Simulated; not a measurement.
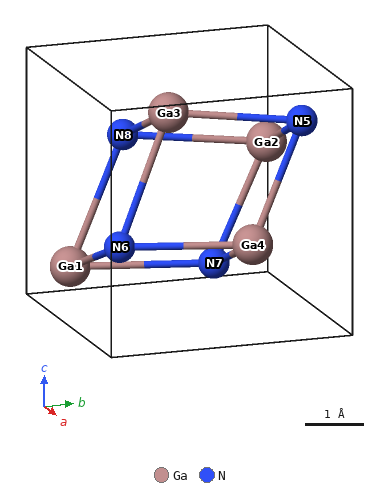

**Figure 1.** The starting structure (ball-and-stick view of the cell of the calculation, seen slightly off an axis; atoms are numbered from 1 in the order of the input). An atom can appear more than once, as a periodic image.

## GaN: geometry relaxation (part 1 of 2)

GaN (8 atoms in the cell), computed with DFT r2SCAN, scalar-relativistic, plane waves, PAW, no spin polarisation.

The structure was made by swapping elements on the sites of another compound; it need not be a known phase. It belongs to a series of runs on one base structure; here: FeSi (B20) type (P2_13, No. 198). Figures and captions count atoms from 1; the log counts them from 0 in places.

### The input
```yaml
crystal:
  lattice:
    - [4.4468038801, 0.0, 0.0]
    - [0.0, 4.4468038801, 0.0]
    - [0.0, 0.0, 4.4468038801]
  atoms:
    - { symbol: Ga, position: [0.134, 0.134, 0.134] }
    - { symbol: Ga, position: [0.366, 0.866, 0.634] }
    - { symbol: Ga, position: [0.634, 0.366, 0.866] }
    - { symbol: Ga, position: [0.866, 0.634, 0.366] }
    - { symbol: "N", position: [0.8445, 0.8445, 0.8445] }
    - { symbol: "N", position: [0.6555, 0.1555, 0.3445] }
    - { symbol: "N", position: [0.3445, 0.6555, 0.1555] }
    - { symbol: "N", position: [0.1555, 0.3445, 0.6555] }
basis:
  ecutwfc: 500
kpoints:
  mp_grid: { grid: [4, 4, 4] }
hamiltonian:
  xc: r2scan
scf:
  occupations: { method: gaussian, width: 0.1 }
  lower_state_search: "off"
output:
  forces: true
  stress: true
  eigenvalues: true
relax:
  adjacent_minimum: "off"
  f_tol: 0.04
  max_steps: 70
  cell: { stress_tol: 0.4 }
```

Command:
```bash
dft run input.yaml --threads 1 --pin off --max-ram 3072MiB --backend cpu --events-out ev --progress --plain --runs-dir out
```

### The program's output
```
Engine: dft, aarch64-unknown-linux-gnu
Pseudopotentials: kind: paw
Pseudopotential: Ga, paw, valence charge 13, recommended cutoff 500 eV (meta_gga), Ga.paw
Pseudopotential: N, paw, valence charge 5, recommended cutoff 500 eV (meta_gga), N.paw
Functional definition: r2SCAN
  parameter k0 = 0.174
  parameter k1 = 0.065
  parameter a1 = 4.9479
  exchange = r2scan_x(k0 = k0, k1 = k1, a1 = a1)
  correlation = r2scan_c
Crystal: 8 atoms, lattice volume = 87.931 Å³
Basis set: ecut = 500 eV, 2205 PW (Γ), exchange–correlation on 144×144×144 points (64 copies of the dense FFT grid, shifted against one another)
Bands: 44, of which v1, the nominal top of the filled ones, is band 36 counted from 1 (35 counted from 0)
Symmetry: 12 space group operations
Space group: P213 (ITA 198), of the structure as read, at distance tolerance 4.4e-5 Å
k-points: 11 of 64 (time reversal used)
Non-local potential: Ga, projectors of the file, l = 0: 2, l = 1: 2, l = 2: 3, l = 3: 1
Non-local potential: N, projectors of the file, l = 0: 2, l = 1: 2, l = 2: 1
PAW form: soft (Blöchl's): semilocal exchange-correlation on the pseudo side does not see the compensation charge
PAW frozen core: Ga, regenerated for the run's functional (the file was generated under x = pbe(κ = 0.804, μ = 0.2195149727645171), c = pbe(β = 0.06672455060314922))
PAW frozen core: N, regenerated for the run's functional (the file was generated under x = pbe(κ = 0.804, μ = 0.2195149727645171), c = pbe(β = 0.06672455060314922))
PAW one-centre angular grid: Ga, 590 points (default); XC on 160 Gauss nodes
PAW one-centre angular grid: N, 302 points (default); XC on 160 Gauss nodes
Initial density: superposition of atomic densities (neutral atoms: chi_scale 0, normalization atom), corrected by the library's trained network
Initial wavefunctions: pseudopotential atomic-orbital guess
Functional: x = r2scan, c = r2scan; τ floored in thin density (d = 2e-4 eV/Å³)
SCF iter   1: F=-16690.945943 eV  HF=-16690.908882 eV  |F-HF|=3.71e-2  |Δ(HF+E_count)|=         —  Δρ=1.97e-2  dr2=2.41e-1  dr2_τ=1.26e-1  ethr=1.77e-3  ⟨swp⟩=5.5  Hψ=1681  notcnv=0
preconditioner: auto → Resta (q_TF=auto, 2.639 Å⁻¹)  ε∞=5.8  [insulator: Δε(μ)=0.700 eV  Ē_g=15.274 eV  σ=0.100 eV  W_gap=0.94  n_scr=26 (ndim 8)  ℏωp=33.6 eV  f_vac=0.000  D(μ)=0.93/eV (n_scr^D=0)  ε∞_Penn≈5.8]
SCF iter   2: F=-16691.032379 eV  HF=-16691.035592 eV  |F-HF|=3.21e-3  |Δ(HF+E_count)|=   1.27e-1  Δρ=9.25e-3  dr2=4.44e-2  dr2_τ=2.31e-3  ethr=3.34e-4  ⟨swp⟩=3.0  Hψ=1076  notcnv=0  defer=27
SCF iter   3: F=-16691.040215 eV  HF=-16691.041240 eV  |F-HF|=1.02e-3  |Δ(HF+E_count)|=   5.65e-3  Δρ=3.52e-3  dr2=4.36e-3  dr2_τ=1.63e-4  ethr=6.17e-5  ⟨swp⟩=2.7  Hψ=752  notcnv=0  defer=27
SCF iter   4: F=-16691.040712 eV  HF=-16691.041498 eV  |F-HF|=7.86e-4  |Δ(HF+E_count)|=   2.59e-4  Δρ=8.38e-4  dr2=9.17e-4  dr2_τ=1.34e-4  ethr=6.06e-6  ⟨swp⟩=2.0  Hψ=874  notcnv=0  defer=27
SCF iter   5: F=-16691.041402 eV  HF=-16691.041366 eV  |F-HF|=3.55e-5  |Δ(HF+E_count)|=   1.32e-4  Δρ=3.04e-4  dr2=3.95e-5  dr2_τ=3.64e-6  ethr=1.27e-6  ⟨swp⟩=2.0  Hψ=892  notcnv=0  defer=27
SCF iter   6: F=-16691.041396 eV  HF=-16691.041401 eV  |F-HF|=5.04e-6  |Δ(HF+E_count)|=   3.50e-5  Δρ=8.59e-5  dr2=8.31e-6  dr2_τ=4.99e-7  ethr=5.49e-8  ⟨swp⟩=2.0  Hψ=730  notcnv=0  defer=27
SCF iter   7: F=-16691.041400 eV  HF=-16691.041401 eV  |F-HF|=7.05e-7  |Δ(HF+E_count)|=   3.30e-7  Δρ=3.05e-5  dr2=1.05e-6  dr2_τ=7.52e-8  ethr=1.15e-8  ⟨swp⟩=2.0  Hψ=624  notcnv=0  defer=27
SCF iter   8: F=-16691.041401 eV  HF=-16691.041401 eV  |F-HF|=7.39e-10  |Δ(HF+E_count)|=   1.32e-7  Δρ=3.55e-6  dr2=1.12e-8  dr2_τ=1.27e-9  ethr=1.39e-10  ⟨swp⟩=7.7  Hψ=2109  notcnv=0
SCF 1 converged in 8 iterations: F = -16691.041401 eV  dr2 = 1.12e-8
  greatest PAW one-centre occupation: 0.995 electrons in one spin orbital (limit 2), on the Ga atom at site 0 (counted from 0), in its partial waves of l = 2
relax step   1: F+E_penalty+E_count = -16691.04140093 eV  Δ(F+E_penalty+E_count) = +0.000e0 eV  max|allowed force component| = 1.645e0 eV/Å  Δτ_max = 0.0000 Å  P = -12.949 GPa  Ω = 87.931 Å³  (8 SCF iters, dr2 threshold 1.00e-7 eV, accepted)
Crystal: 8 atoms, lattice volume = 82.200 Å³
Basis set: ecut = 500 eV, 2103 PW (Γ), exchange–correlation on 144×144×144 points (64 copies of the dense FFT grid, shifted against one another)
Initial density: handed on by an earlier stage of this run
Initial wavefunctions: those handed on with the density
iter 1 solved again at ethr=4.66e-4 eV; its pass at ethr=3.10e-3 eV (dr2=3.35e-1 eV) is discarded
SCF iter   1: F=-16693.376159 eV  HF=-16693.412066 eV  |F-HF|=3.59e-2  |Δ(HF+E_count)|=         —  Δρ=2.59e-2  dr2=3.32e-1  dr2_τ=1.67e0  ethr=4.66e-4  ⟨swp⟩=1.0  Hψ=2295  notcnv=0
preconditioner: auto → Resta (q_TF=auto, 2.669 Å⁻¹)  ε∞=5.8  [insulator: Δε(μ)=0.385 eV  Ē_g=15.936 eV  σ=0.100 eV  W_gap=0.99  n_scr=26 (ndim 8)  ℏωp=34.8 eV  f_vac=0.000  D(μ)=0.03/eV (n_scr^D=0)  ε∞_Penn≈5.8]
SCF iter   2: F=-16693.454909 eV  HF=-16693.450587 eV  |F-HF|=4.32e-3  |Δ(HF+E_count)|=   3.85e-2  Δρ=1.32e-2  dr2=8.67e-2  dr2_τ=5.26e-3  ethr=4.62e-4  ⟨swp⟩=2.0  Hψ=972  notcnv=0
SCF iter   3: F=-16693.467141 eV  HF=-16693.465890 eV  |F-HF|=1.25e-3  |Δ(HF+E_count)|=   1.53e-2  Δρ=3.42e-3  dr2=7.11e-3  dr2_τ=2.45e-4  ethr=1.20e-4  ⟨swp⟩=2.0  Hψ=719  notcnv=0
SCF iter   4: F=-16693.467103 eV  HF=-16693.469665 eV  |F-HF|=2.56e-3  |Δ(HF+E_count)|=   3.77e-3  Δρ=1.72e-3  dr2=2.52e-3  dr2_τ=3.66e-4  ethr=9.87e-6  ⟨swp⟩=2.0  Hψ=914  notcnv=0
SCF iter   5: F=-16693.468901 eV  HF=-16693.468996 eV  |F-HF|=9.48e-5  |Δ(HF+E_count)|=   6.69e-4  Δρ=3.45e-4  dr2=8.81e-5  dr2_τ=3.08e-6  ethr=3.50e-6  ⟨swp⟩=2.0  Hψ=912  notcnv=0
SCF iter   6: F=-16693.468988 eV  HF=-16693.468990 eV  |F-HF|=1.90e-6  |Δ(HF+E_count)|=   6.60e-6  Δρ=2.10e-4  dr2=2.87e-5  dr2_τ=1.68e-6  ethr=1.22e-7  ⟨swp⟩=2.0  Hψ=869  notcnv=0
SCF iter   7: F=-16693.469000 eV  HF=-16693.469000 eV  |F-HF|=3.21e-7  |Δ(HF+E_count)|=   1.05e-5  Δρ=3.72e-5  dr2=8.97e-7  dr2_τ=2.66e-8  ethr=3.99e-8  ⟨swp⟩=2.0  Hψ=694  notcnv=0
SCF iter   8: F=-16693.469001 eV  HF=-16693.469001 eV  |F-HF|=1.51e-8  |Δ(HF+E_count)|=   5.86e-7  Δρ=9.05e-6  dr2=7.83e-8  dr2_τ=3.47e-9  ethr=1.11e-9  ⟨swp⟩=5.0  Hψ=2034  notcnv=0
SCF 2 converged in 8 iterations: F = -16693.469001 eV  dr2 = 7.83e-8
[... from here on the iterations of each SCF are left out, up to the last one ...]
relax step   2: F+E_penalty+E_count = -16693.46900073 eV  Δ(F+E_penalty+E_count) = -2.428e0 eV  max|allowed force component| = 2.149e0 eV/Å  Δτ_max = 0.1549 Å  P = -4.253 GPa  Ω = 82.200 Å³  energy of the carried Pulay correction = +3.102e-3 eV  (8 SCF iters, dr2 threshold 8.00e-7 eV, accepted)
Crystal: 8 atoms, lattice volume = 84.840 Å³
Basis set: ecut = 500 eV, 2109 PW (Γ), exchange–correlation on 144×144×144 points (64 copies of the dense FFT grid, shifted against one another)
preconditioner: auto → Resta (q_TF=auto, 2.655 Å⁻¹)  ε∞=5.4  [insulator: Δε(μ)=0.730 eV  Ē_g=16.232 eV  σ=0.100 eV  W_gap=1.00  n_scr=26 (ndim 8)  ℏωp=34.2 eV  f_vac=0.000  D(μ)=0.00/eV (n_scr^D=0)  ε∞_Penn≈5.4]
SCF 3 converged in 7 iterations: F = -16695.872108 eV  dr2 = 4.55e-7
relax step   3: F+E_penalty+E_count = -16695.87210752 eV  Δ(F+E_penalty+E_count) = -2.403e0 eV  max|allowed force component| = 1.918e0 eV/Å  Δτ_max = 0.1771 Å  P = -4.875 GPa  Ω = 84.840 Å³  energy of the carried Pulay correction = +1.648e-3 eV  (7 SCF iters, dr2 threshold 8.00e-7 eV, accepted)
Crystal: 8 atoms, lattice volume = 83.547 Å³
preconditioner: auto → Resta (q_TF=auto, 2.661 Å⁻¹)  ε∞=5.1  [insulator: Δε(μ)=1.498 eV  Ē_g=16.956 eV  σ=0.100 eV  W_gap=1.00  n_scr=26 (ndim 8)  ℏωp=34.5 eV  f_vac=0.000  D(μ)=0.00/eV (n_scr^D=0)  ε∞_Penn≈5.1]
SCF 4 converged in 7 iterations: F = -16697.861139 eV  dr2 = 6.63e-7
relax step   4: F+E_penalty+E_count = -16697.86113855 eV  Δ(F+E_penalty+E_count) = -1.989e0 eV  max|allowed force component| = 8.939e-1 eV/Å  Δτ_max = 0.1974 Å  P = +12.059 GPa  Ω = 83.547 Å³  energy of the carried Pulay correction = +2.355e-3 eV  (7 SCF iters, dr2 threshold 8.00e-7 eV, accepted)
Crystal: 8 atoms, lattice volume = 93.870 Å³
Basis set: ecut = 500 eV, 2373 PW (Γ), exchange–correlation on 144×144×144 points (64 copies of the dense FFT grid, shifted against one another)
preconditioner: auto → Resta (q_TF=auto, 2.610 Å⁻¹)  ε∞=4.8  [insulator: Δε(μ)=1.620 eV  Ē_g=16.769 eV  σ=0.100 eV  W_gap=1.00  n_scr=26 (ndim 8)  ℏωp=32.5 eV  f_vac=0.009  D(μ)=0.00/eV (n_scr^D=0)  ε∞_Penn≈4.8]
SCF 5 converged in 8 iterations: F = -16699.436238 eV  dr2 = 2.21e-7
relax step   5: F+E_penalty+E_count = -16699.43623782 eV  Δ(F+E_penalty+E_count) = -1.575e0 eV  max|allowed force component| = 3.365e-1 eV/Å  Δτ_max = 0.1951 Å  P = +9.157 GPa  Ω = 93.870 Å³  energy of the carried Pulay correction = -3.008e-3 eV  (8 SCF iters, dr2 threshold 8.00e-7 eV, accepted)
Crystal: 8 atoms, lattice volume = 108.006 Å³
Basis set: ecut = 500 eV, 2777 PW (Γ), exchange–correlation on 144×144×144 points (64 copies of the dense FFT grid, shifted against one another)
preconditioner: auto → Resta (q_TF=auto, 2.550 Å⁻¹)  ε∞=4.4  [insulator: Δε(μ)=1.672 eV  Ē_g=16.425 eV  σ=0.100 eV  W_gap=1.00  n_scr=26 (ndim 8)  ℏωp=30.3 eV  f_vac=0.060  D(μ)=0.00/eV (n_scr^D=0)  ε∞_Penn≈4.4]
SCF 6 converged in 8 iterations: F = -16700.730523 eV  dr2 = 3.01e-7
relax step   6: F+E_penalty+E_count = -16700.73052295 eV  Δ(F+E_penalty+E_count) = -1.294e0 eV  max|allowed force component| = 4.378e-1 eV/Å  Δτ_max = 0.1767 Å  P = +3.361 GPa  Ω = 108.006 Å³  energy of the carried Pulay correction = -9.440e-3 eV  (8 SCF iters, dr2 threshold 8.00e-7 eV, accepted)
Crystal: 8 atoms, lattice volume = 115.165 Å³
Basis set: ecut = 500 eV, 2945 PW (Γ), exchange–correlation on 144×144×144 points (64 copies of the dense FFT grid, shifted against one another)
preconditioner: auto → Resta (q_TF=auto, 2.523 Å⁻¹)  ε∞=4.3  [insulator: Δε(μ)=1.350 eV  Ē_g=16.223 eV  σ=0.100 eV  W_gap=1.00  n_scr=26 (ndim 8)  ℏωp=29.4 eV  f_vac=0.070  D(μ)=0.00/eV (n_scr^D=0)  ε∞_Penn≈4.3]
SCF 7 converged in 8 iterations: F = -16701.276064 eV  dr2 = 2.32e-7
relax step   7: F+E_penalty+E_count = -16701.27606449 eV  Δ(F+E_penalty+E_count) = -5.455e-1 eV  max|allowed force component| = 3.099e-1 eV/Å  Δτ_max = 0.1920 Å  P = -3.607 GPa  Ω = 115.165 Å³  energy of the carried Pulay correction = -1.236e-2 eV  (8 SCF iters, dr2 threshold 8.00e-7 eV, accepted)
Crystal: 8 atoms, lattice volume = 108.846 Å³
preconditioner: auto → Resta (q_TF=auto, 2.547 Å⁻¹)  ε∞=4.3  [insulator: Δε(μ)=1.255 eV  Ē_g=16.550 eV  σ=0.100 eV  W_gap=1.00  n_scr=26 (ndim 8)  ℏωp=30.2 eV  f_vac=0.024  D(μ)=0.00/eV (n_scr^D=0)  ε∞_Penn≈4.3]
SCF 8 converged in 8 iterations: F = -16702.116621 eV  dr2 = 9.31e-8
relax step   8: F+E_penalty+E_count = -16702.11662147 eV  Δ(F+E_penalty+E_count) = -8.406e-1 eV  max|allowed force component| = 5.116e-1 eV/Å  Δτ_max = 0.1914 Å  P = -5.198 GPa  Ω = 108.846 Å³  energy of the carried Pulay correction = -9.793e-3 eV  (8 SCF iters, dr2 threshold 8.00e-7 eV, accepted)
Crystal: 8 atoms, lattice volume = 98.948 Å³
Basis set: ecut = 500 eV, 2517 PW (Γ), exchange–correlation on 144×144×144 points (64 copies of the dense FFT grid, shifted against one another)
preconditioner: auto → Resta (q_TF=auto, 2.587 Å⁻¹)  ε∞=4.4  [insulator: Δε(μ)=1.461 eV  Ē_g=17.065 eV  σ=0.100 eV  W_gap=1.00  n_scr=26 (ndim 8)  ℏωp=31.7 eV  f_vac=0.000  D(μ)=0.00/eV (n_scr^D=0)  ε∞_Penn≈4.4]
SCF 9 converged in 8 iterations: F = -16703.981347 eV  dr2 = 7.54e-8
relax step   9: F+E_penalty+E_count = -16703.98134729 eV  Δ(F+E_penalty+E_count) = -1.865e0 eV  max|allowed force component| = 8.940e-1 eV/Å  Δτ_max = 0.1938 Å  P = -6.034 GPa  Ω = 98.948 Å³  energy of the carried Pulay correction = -5.430e-3 eV  (8 SCF iters, dr2 threshold 8.00e-7 eV, accepted)
Crystal: 8 atoms, lattice volume = 90.754 Å³
Basis set: ecut = 500 eV, 2325 PW (Γ), exchange–correlation on 144×144×144 points (64 copies of the dense FFT grid, shifted against one another)
preconditioner: auto → Resta (q_TF=auto, 2.625 Å⁻¹)  ε∞=4.5  [insulator: Δε(μ)=2.103 eV  Ē_g=17.705 eV  σ=0.100 eV  W_gap=1.00  n_scr=26 (ndim 8)  ℏωp=33.1 eV  f_vac=0.000  D(μ)=0.00/eV (n_scr^D=0)  ε∞_Penn≈4.5]
SCF 10 converged in 7 iterations: F = -16705.437333 eV  dr2 = 6.33e-7
relax step  10: F+E_penalty+E_count = -16705.43733279 eV  Δ(F+E_penalty+E_count) = -1.456e0 eV  max|allowed force component| = 3.514e-1 eV/Å  Δτ_max = 0.1950 Å  P = +0.467 GPa  Ω = 90.754 Å³  energy of the carried Pulay correction = -1.455e-3 eV  (7 SCF iters, dr2 threshold 8.00e-7 eV, accepted)
Crystal: 8 atoms, lattice volume = 91.010 Å³
preconditioner: auto → Resta (q_TF=auto, 2.624 Å⁻¹)  ε∞=4.6  [insulator: Δε(μ)=2.162 eV  Ē_g=17.471 eV  σ=0.100 eV  W_gap=1.00  n_scr=26 (ndim 8)  ℏωp=33.0 eV  f_vac=0.002  D(μ)=0.00/eV (n_scr^D=0)  ε∞_Penn≈4.6]
SCF 11 converged in 7 iterations: F = -16705.487469 eV  dr2 = 8.94e-8
relax step  11: F+E_penalty+E_count = -16705.48746886 eV  Δ(F+E_penalty+E_count) = -5.014e-2 eV  max|allowed force component| = 2.432e-2 eV/Å  Δτ_max = 0.0484 Å  P = -0.078 GPa  Ω = 91.010 Å³  energy of the carried Pulay correction = -1.584e-3 eV  (7 SCF iters, dr2 threshold 8.00e-7 eV, accepted)
Initial wavefunctions: pseudopotential atomic-orbital guess (no wavefunctions were taken with the density)
iter 1 solved again at ethr=3.19e-8 eV; its pass at ethr=3.10e-3 eV (dr2=2.29e-5 eV) is discarded
SCF iter   1: F=-16705.489559 eV  HF=-16705.489338 eV  |F-HF|=2.21e-4  |Δ(HF+E_count)|=         —  Δρ=1.96e-4  dr2=2.21e-6  dr2_τ=1.21e-6  ethr=3.19e-8  ⟨swp⟩=3.1  Hψ=3150  notcnv=0
preconditioner: auto → Resta (q_TF=auto, 2.624 Å⁻¹)  ε∞=4.6  [insulator: Δε(μ)=2.166 eV  Ē_g=17.473 eV  σ=0.100 eV  W_gap=1.00  n_scr=26 (ndim 8)  ℏωp=33.0 eV  f_vac=0.002  D(μ)=0.00/eV (n_scr^D=0)  ε∞_Penn≈4.6]
SCF iter   2: F=-16705.489565 eV  HF=-16705.489514 eV  |F-HF|=5.15e-5  |Δ(HF+E_count)|=   1.76e-4  Δρ=1.08e-4  dr2=1.33e-6  dr2_τ=2.17e-6  ethr=3.06e-9  ⟨swp⟩=2.0  Hψ=854  notcnv=0
SCF iter   3: F=-16705.489566 eV  HF=-16705.489565 eV  |F-HF|=1.40e-6  |Δ(HF+E_count)|=   5.07e-5  Δρ=1.95e-5  dr2=7.47e-8  dr2_τ=7.76e-8  ethr=1.85e-9  ⟨swp⟩=2.0  Hψ=866  notcnv=0
SCF iter   4: F=-16705.489566 eV  HF=-16705.489566 eV  |F-HF|=2.85e-8  |Δ(HF+E_count)|=   1.50e-6  Δρ=4.43e-6  dr2=8.57e-9  dr2_τ=3.29e-9  ethr=1.04e-10  ⟨swp⟩=2.0  Hψ=880  notcnv=0
SCF iter   5: F=-16705.489566 eV  HF=-16705.489566 eV  |F-HF|=8.77e-10  |Δ(HF+E_count)|=   3.22e-8  Δρ=1.12e-6  dr2=8.21e-10  dr2_τ=4.20e-11  ethr=7.11e-12  ⟨swp⟩=5.0  Hψ=1796  notcnv=0
SCF 12 converged in 5 iterations: F = -16705.489566 eV  dr2 = 8.21e-10
  greatest PAW one-centre occupation: 0.995 electrons in one spin orbital (limit 2), on the Ga atom at site 2 (counted from 0), in its partial waves of l = 2
relax step  12: F+E_penalty+E_count = -16705.48956622 eV  Δ(F+E_penalty+E_count) = -2.097e-3 eV  max|allowed force component| = 2.436e-2 eV/Å  Δτ_max = 0.0000 Å  P = -0.047 GPa  Ω = 91.010 Å³  stress off target by 4.65e-2 GPa  SCF on the basis re-selected at this cell (its energy is not comparable with the rows above)  (5 SCF iters)
```

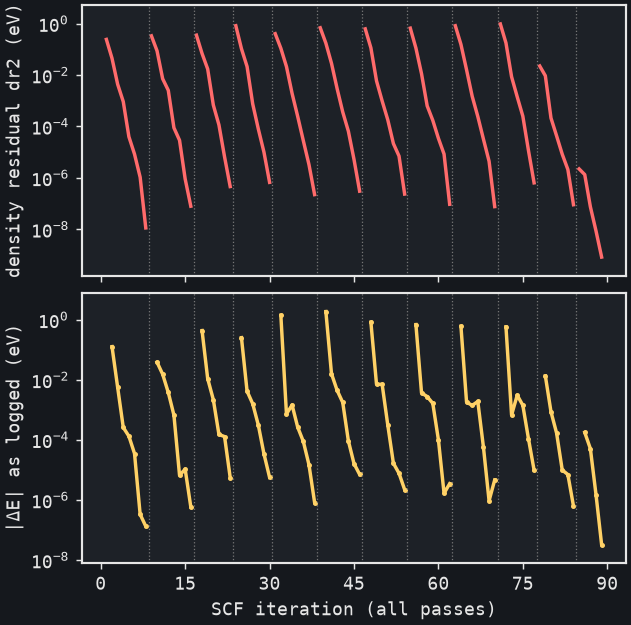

**Figure 2.** Convergence of the self-consistent field: density residual dr2 and size of the energy change against the SCF iteration. The dotted lines part the SCF passes of the relaxation: geometry steps, rejected trials and re-solves on a re-selected basis. The 12 passes take 5 to 8 iterations each, 89 in all.

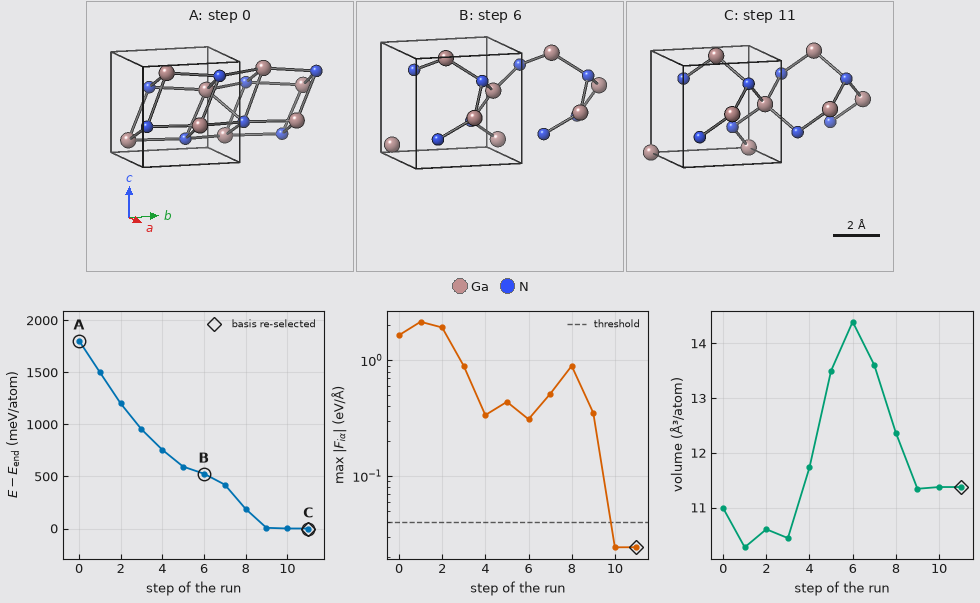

**Figure 3.** Frames of the relaxation (ball-and-stick view of the cell of the calculation, repeated 1 × 2 × 1, seen slightly off an axis) above the curves, on which the letters mark them (the first geometry is step 0 here and step 1 in the log).

Run time: the r2SCAN cell relaxation behind this (8 atoms in its input) took 2.6 min (wall time) on one thread of Arm Neoverse V2, with a peak memory of 0.51 GiB. The host was shared with other jobs. The program was a development build.
